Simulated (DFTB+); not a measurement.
## Run report: C₃H₈O₂S, geometry relaxation (part 1 of 2)

C₃H₈O₂S, computed with DFTB2, R-SCC (DFTB+ 25.1).

The geometry: force field.

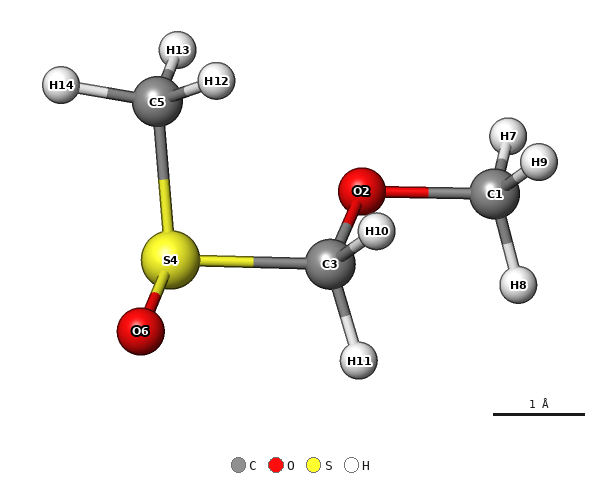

**Figure 1.** The starting structure (ball-and-stick view, seen at a tilt; atoms are numbered from 1 in the order of the input). Bond lengths as drawn: C–H 1.05 to 1.13 Å, C–O 1.41 to 1.48 Å, C–S 1.78 to 1.79 Å and O–S 1.48 Å.

## The input (dftb_in.hsd)
```
Geometry = GenFormat {
  <<< "geo.gen"
}
Driver = GeometryOptimisation {
  Optimiser = Rational {}
  MaxSteps = 200
  Convergence {
    GradElem = 0.003
  }
  AppendGeometries = Yes
}
Hamiltonian = DFTB {
  SCC = Yes
  SlaterKosterFiles = Type2FileNames {
    Prefix = "slakos/"
    Separator = ""
    Suffix = ".spl"
    LowerCaseTypeName = Yes
  }
  MaxAngularMomentum {
    C = "p"
    O = "p"
    S = "d"
    H = "s"
  }
  SCCTolerance = 1e-08
}
Analysis {
  PrintForces = Yes
}
Options {
  WriteResultsTag = Yes
}
InputVersion = 25.1
```

## File geo.gen
```
14 C
C O S H
   1  1     -0.041600     -2.327400     -0.290200
   2  2     -0.529900     -0.936400     -0.402300
   3  1     -0.188500     -0.183800      0.739300
   4  3     -0.726400      1.520800      0.614300
   5  1      0.196500      1.966400     -0.836900
   6  2     -0.285800      2.305400      1.792700
   7  4     -0.365500     -2.807600     -1.206800
   8  4     -0.517000     -2.756500      0.551300
   9  4      1.004100     -2.310400     -0.175800
  10  4      0.935700     -0.145400      0.880300
  11  4     -0.608800     -0.630900      1.670500
  12  4      1.274800      1.836600     -0.586100
  13  4     -0.148000      1.400000     -1.699000
  14  4     -0.012700      3.040000     -1.022400
```

Machine: 1 thread of Intel Xeon @ 2.50GHz (Skylake/Cascade Lake), 32 GiB of memory available, shared host.

Command:
```bash
dftb+ > output.log
```

## What the program printed
```
|  DFTB+ development version (commit: a23bfb2)

Reading input file 'dftb_in.hsd'
Parser version: 14

--------------------------------------------------------------------------------
Reading SK-files:
./slakos/cc.spl
./slakos/co.spl
./slakos/cs.spl
./slakos/ch.spl
./slakos/oo.spl
./slakos/os.spl
./slakos/oh.spl
./slakos/ss.spl
./slakos/sh.spl
./slakos/hh.spl
Done.

Processed input in HSD format written to 'dftb_pin.hsd'

Starting initialization...
--------------------------------------------------------------------------------
OpenMP threads:              1
Chosen random seed:          1979124305
Current stacksize:           unlimited
Mode:                        Geometry optimisation relaxation
Self consistent charges:     Yes
SCC-tolerance:                 0.100000E-07
Max. scc iterations:                    100
Shell resolved Hubbard:      No
Spin polarisation:           No
Nr. of up electrons:            19.000000
Nr. of down electrons:          19.000000
Periodic boundaries:         No
Electronic solver:           Relatively robust
Mixer:                       Broyden mixer
Mixing parameter:                  0.200000
Nr. of chrg. vec. in memory:            100
Max. SCC-cycles:                        100
Max. nr. of geometry steps:             200
Electronic temperature:              0.100000E-07 H      0.272114E-06 eV
Initial charges:             Set automatically (system chrg:   0.000E+00)
Included shells:             C:  s, p
                             O:  s, p
                             S:  s, p, d
                             H:  s
Extra options:
                             Mulliken analysis
                             Force calculation
Force type                   original

--------------------------------------------------------------------------------

***  Geometry step: 0

 iSCC Total electronic   Diff electronic      SCC error
    1   -0.17515707E+02    0.00000000E+00    0.56925565E+00
    2   -0.17543790E+02   -0.17515707E+02    0.35270338E+00
    3   -0.17557840E+02   -0.28083271E-01    0.88536034E-01
    4   -0.17558062E+02   -0.14049415E-01    0.69600217E-01
    5   -0.17558577E+02   -0.22236704E-03    0.13341723E-01
    6   -0.17558588E+02   -0.51527557E-03    0.29840786E-02
    7   -0.17558588E+02   -0.10540309E-04    0.17529380E-02
    8   -0.17558589E+02   -0.51998278E-06    0.34472240E-03
    9   -0.17558589E+02   -0.32488187E-06    0.39185797E-03
   10   -0.17558589E+02    0.81184020E-08    0.31909616E-05
   11   -0.17558589E+02   -0.16336550E-07    0.21395028E-05
   12   -0.17558589E+02   -0.26751934E-11    0.15802024E-05
   13   -0.17558589E+02   -0.33395509E-12    0.28745173E-06
   14   -0.17558589E+02   -0.22737368E-12    0.52154927E-07
   15   -0.17558589E+02   -0.10658141E-13    0.58374576E-08

Total Energy:                      -17.2290749815 H         -468.8270 eV
Extrapolated to 0K:                -17.2290749815 H         -468.8270 eV
Total Mermin free energy:          -17.2290749815 H         -468.8270 eV
Force related energy:              -17.2290749815 H         -468.8270 eV

total energy  -1.7229075E+01 H       energy change -1.7229075E+01 H
gradient norm  1.0105112E-01 H/a0    max. gradient  4.5753629E-02 H/a0
step length    0.0000000E+00 a0      max. step      0.0000000E+00 a0

--------------------------------------------------------------------------------

***  Geometry step: 1

 iSCC Total electronic   Diff electronic      SCC error
    1   -0.17549753E+02    0.00000000E+00    0.24416629E-01
    2   -0.17549768E+02    0.88356654E-02    0.18504415E-01
    3   -0.17549778E+02   -0.15358602E-04    0.36658519E-02
    4   -0.17549779E+02   -0.90663997E-05    0.77536110E-03
    5   -0.17549779E+02   -0.14056739E-05    0.16334956E-03
    6   -0.17549779E+02   -0.48802288E-07    0.79409181E-04
    7   -0.17549779E+02   -0.22123743E-08    0.12175834E-04
    8   -0.17549779E+02   -0.51152327E-09    0.76505890E-06
    9   -0.17549779E+02   -0.34603431E-11    0.40247519E-06
   10   -0.17549779E+02   -0.67501560E-13    0.61444721E-07
   11   -0.17549779E+02   -0.24868996E-13    0.39455932E-08

Total Energy:                      -17.2363254432 H         -469.0243 eV
Extrapolated to 0K:                -17.2363254432 H         -469.0243 eV
Total Mermin free energy:          -17.2363254432 H         -469.0243 eV
Force related energy:              -17.2363254432 H         -469.0243 eV

total energy  -1.7236325E+01 H       energy change -7.2504618E-03 H
gradient norm  4.9088556E-02 H/a0    max. gradient  2.8097322E-02 H/a0
step length    1.0003981E-01 a0      max. step      4.5295729E-02 a0

--------------------------------------------------------------------------------

***  Geometry step: 2

 iSCC Total electronic   Diff electronic      SCC error
    1   -0.17541573E+02    0.00000000E+00    0.20106332E-01
    2   -0.17541585E+02    0.82056291E-02    0.15139528E-01
    3   -0.17541594E+02   -0.11822343E-04    0.22331018E-02
    4   -0.17541595E+02   -0.90502648E-05    0.61904693E-03
    5   -0.17541595E+02   -0.53073506E-06    0.12648292E-03
    6   -0.17541595E+02   -0.49814386E-07    0.82373079E-04
    7   -0.17541595E+02   -0.11280186E-08    0.88587509E-05
    8   -0.17541595E+02   -0.35572612E-09    0.92060791E-06
    9   -0.17541595E+02   -0.32578384E-11    0.14182198E-06
   10   -0.17541595E+02   -0.18829382E-12    0.86016678E-07
   11   -0.17541595E+02   -0.71054274E-14    0.83818779E-08

Total Energy:                      -17.2392047130 H         -469.1026 eV
Extrapolated to 0K:                -17.2392047130 H         -469.1026 eV
Total Mermin free energy:          -17.2392047130 H         -469.1026 eV
Force related energy:              -17.2392047130 H         -469.1026 eV

total energy  -1.7239205E+01 H       energy change -2.8792698E-03 H
gradient norm  2.2938452E-02 H/a0    max. gradient  1.0575967E-02 H/a0
step length    9.8442200E-02 a0      max. step      5.5435826E-02 a0

--------------------------------------------------------------------------------

***  Geometry step: 3

 iSCC Total electronic   Diff electronic      SCC error
    1   -0.17537436E+02    0.00000000E+00    0.48482846E-02
    2   -0.17537437E+02    0.41592963E-02    0.27733468E-02
    3   -0.17537438E+02   -0.12665832E-05    0.71850908E-03
    4   -0.17537438E+02   -0.78611330E-06    0.14386139E-03
    5   -0.17537438E+02   -0.12641944E-07    0.29525910E-04
    6   -0.17537438E+02   -0.31311735E-08    0.15750943E-04
    7   -0.17537438E+02   -0.55436544E-10    0.30684510E-05
    8   -0.17537438E+02   -0.16264323E-10    0.29494491E-06
    9   -0.17537438E+02   -0.10942358E-11    0.25949510E-07
   10   -0.17537438E+02   -0.35527137E-14    0.74648481E-08

Total Energy:                      -17.2398377402 H         -469.1199 eV
Extrapolated to 0K:                -17.2398377402 H         -469.1199 eV
Total Mermin free energy:          -17.2398377402 H         -469.1199 eV
Force related energy:              -17.2398377402 H         -469.1199 eV

total energy  -1.7239838E+01 H       energy change -6.3302727E-04 H
gradient norm  1.8206358E-02 H/a0    max. gradient  6.2056111E-03 H/a0
step length    4.2732771E-02 a0      max. step      2.5810732E-02 a0

--------------------------------------------------------------------------------

***  Geometry step: 4

 iSCC Total electronic   Diff electronic      SCC error
    1   -0.17532784E+02    0.00000000E+00    0.68614411E-02
    2   -0.17532785E+02    0.46540887E-02    0.38128949E-02
    3   -0.17532786E+02   -0.18962508E-05    0.77070378E-03
    4   -0.17532786E+02   -0.10671564E-05    0.16418966E-03
    5   -0.17532786E+02   -0.15453249E-07    0.22272904E-04
    6   -0.17532786E+02   -0.33074876E-08    0.14564525E-04
    7   -0.17532786E+02   -0.50590643E-10    0.28346915E-05
    8   -0.17532786E+02   -0.23739233E-10    0.16462529E-06
    9   -0.17532786E+02   -0.10764722E-11    0.27501180E-07
   10   -0.17532786E+02   -0.35527137E-14    0.12775666E-07
   11   -0.17532786E+02    0.71054274E-14    0.12681406E-08

Total Energy:                      -17.2403922332 H         -469.1349 eV
Extrapolated to 0K:                -17.2403922332 H         -469.1349 eV
Total Mermin free energy:          -17.2403922332 H         -469.1349 eV
Force related energy:              -17.2403922332 H         -469.1349 eV

total energy  -1.7240392E+01 H       energy change -5.5449299E-04 H
gradient norm  1.2787071E-02 H/a0    max. gradient  4.7980902E-03 H/a0
step length    5.8471875E-02 a0      max. step      3.0422527E-02 a0

--------------------------------------------------------------------------------

***  Geometry step: 5

 iSCC Total electronic   Diff electronic      SCC error
    1   -0.17532075E+02    0.00000000E+00    0.34942297E-02
    2   -0.17532076E+02    0.71120365E-03    0.22175440E-02
    3   -0.17532077E+02   -0.77705424E-06    0.55832709E-03
    4   -0.17532077E+02   -0.45222641E-06    0.41112681E-04
    5   -0.17532077E+02   -0.16514651E-07    0.18316355E-04
    6   -0.17532077E+02   -0.14885160E-09    0.28052765E-05
    7   -0.17532077E+02   -0.39715786E-10    0.50820111E-06
    8   -0.17532077E+02   -0.20854429E-11    0.28515049E-06
    9   -0.17532077E+02   -0.42632564E-13    0.13928598E-07
   10   -0.17532077E+02   -0.35527137E-14    0.52589398E-08

Total Energy:                      -17.2406122651 H         -469.1409 eV
Extrapolated to 0K:                -17.2406122651 H         -469.1409 eV
Total Mermin free energy:          -17.2406122651 H         -469.1409 eV
Force related energy:              -17.2406122651 H         -469.1409 eV

total energy  -1.7240612E+01 H       energy change -2.2003187E-04 H
gradient norm  1.0308710E-02 H/a0    max. gradient  3.4309474E-03 H/a0
step length    3.3056852E-02 a0      max. step      1.2115706E-02 a0

--------------------------------------------------------------------------------

***  Geometry step: 6

 iSCC Total electronic   Diff electronic      SCC error
    1   -0.17533397E+02    0.00000000E+00    0.28358758E-02
    2   -0.17533398E+02   -0.13209259E-02    0.20919404E-02
    3   -0.17533399E+02   -0.80840519E-06    0.48790608E-03
    4   -0.17533399E+02   -0.45967183E-06    0.11043451E-03
    5   -0.17533399E+02   -0.18726752E-07    0.20671365E-04
    6   -0.17533399E+02   -0.14659491E-08    0.87996514E-05
    7   -0.17533399E+02   -0.38181014E-10    0.17168161E-05
    8   -0.17533399E+02   -0.11056045E-10    0.27774069E-06
    9   -0.17533399E+02   -0.57198690E-12    0.10445739E-07
   10   -0.17533399E+02   -0.35527137E-14    0.42404303E-08

Total Energy:                      -17.2407916546 H         -469.1458 eV
Extrapolated to 0K:                -17.2407916546 H         -469.1458 eV
Total Mermin free energy:          -17.2407916546 H         -469.1458 eV
Force related energy:              -17.2407916546 H         -469.1458 eV

total energy  -1.7240792E+01 H       energy change -1.7938952E-04 H
gradient norm  8.5837646E-03 H/a0    max. gradient  3.2276529E-03 H/a0
step length    3.5296237E-02 a0      max. step      1.2853356E-02 a0

--------------------------------------------------------------------------------

***  Geometry step: 7

 iSCC Total electronic   Diff electronic      SCC error
    1   -0.17535598E+02    0.00000000E+00    0.13893497E-02
    2   -0.17535598E+02   -0.21994458E-02    0.83250754E-03
    3   -0.17535599E+02   -0.23383439E-06    0.16763841E-03
    4   -0.17535599E+02   -0.10697532E-06    0.55401276E-04
    5   -0.17535599E+02   -0.39324313E-08    0.70405739E-05
    6   -0.17535599E+02   -0.22352609E-09    0.14282162E-05
    7   -0.17535599E+02   -0.43804960E-11    0.54966952E-06
    8   -0.17535599E+02   -0.85265128E-13    0.74557721E-07
    9   -0.17535599E+02   -0.28421709E-13    0.46875762E-08

Total Energy:                      -17.2408984865 H         -469.1487 eV
Extrapolated to 0K:                -17.2408984865 H         -469.1487 eV
Total Mermin free energy:          -17.2408984865 H         -469.1487 eV
Force related energy:              -17.2408984865 H         -469.1487 eV

total energy  -1.7240898E+01 H       energy change -1.0683187E-04 H
gradient norm  7.0722362E-03 H/a0    max. gradient  2.3934550E-03 H/a0
step length    2.6909218E-02 a0      max. step      8.6821544E-03 a0

Geometry converged

--------------------------------------------------------------------------------
--------------------------------------------------------------------------------
SCC                                    +       0.09 ( 84.6%)       0.18 ( 91.2%)
Post-SCC processing                    +       0.01 ( 12.4%)       0.01 (  6.2%)
--------------------------------------------------------------------------------
Missing                                +       0.00 (  3.1%)       0.01 (  2.6%)
Total                                  =       0.11 (100.0%)       0.19 (100.0%)
--------------------------------------------------------------------------------
```

## File detailed.out
```
Fermi distribution function

Geometry optimization step: 7

********************************************************************************
 iSCC Total electronic   Diff electronic      SCC error
    9   -0.17535599E+02   -0.28421709E-13    0.46875762E-08
********************************************************************************

 Total charge:    -0.00000000

 Atomic gross charges (e)
 Atom           Charge
    1       0.03867349
    2      -0.29679845
    3       0.08801169
    4       0.17476542
    5      -0.19996654
    6      -0.24734667
    7       0.05173949
    8       0.03446365
    9       0.03323166
   10       0.04193187
   11       0.04040027
   12       0.07968745
   13       0.08226004
   14       0.07894662
```

Timing: the DFTB+ run behind this (14 atoms in its input) took 0.28 s on one thread of Intel Xeon Platinum 8259CL (Skylake/Cascade Lake). The machine was shared, so the time is rough.
